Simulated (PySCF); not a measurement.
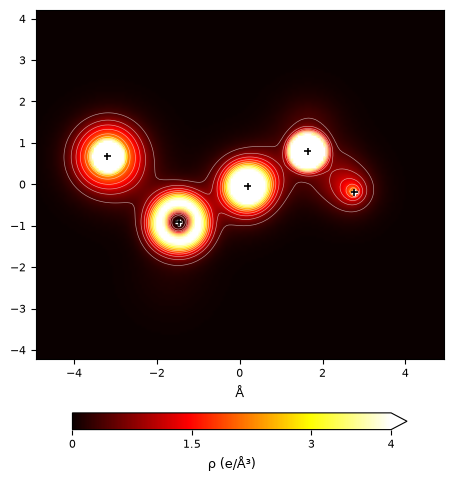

The electron density on a plane through atoms (crosses mark nuclei in the plane).

Level of theory: PySCF 2.14.0, wB97X-D/def2-SVPD, SCF density, gas phase, scalar-relativistic core potentials on the heavy atoms.

Candidates:
A. Cl3H3OSiZr
B. C5H12GaN
C. C4N4O4Sn

Which candidate gave the map?

Answer. Candidate A: Cl3H3OSiZr on the plane of atoms O5, Si6 and H9, which holds Zr, Cl, O, Si and H. Si–O (1.68 Å): ρ at the midpoint is about 1 e/Å³. Zr–O (1.89 Å): ρ at the midpoint is about 0.99 e/Å³.

Run times: 3 timed runs behind this (TDDFT wB97X-D/def2-SVPD; inputs of 9 to 19 atoms) took 3.7 to 5.3 min of wall time each, on one thread of various AMD EPYC, Arm Neoverse and Intel Xeon processors. The hosts were shared with other jobs.
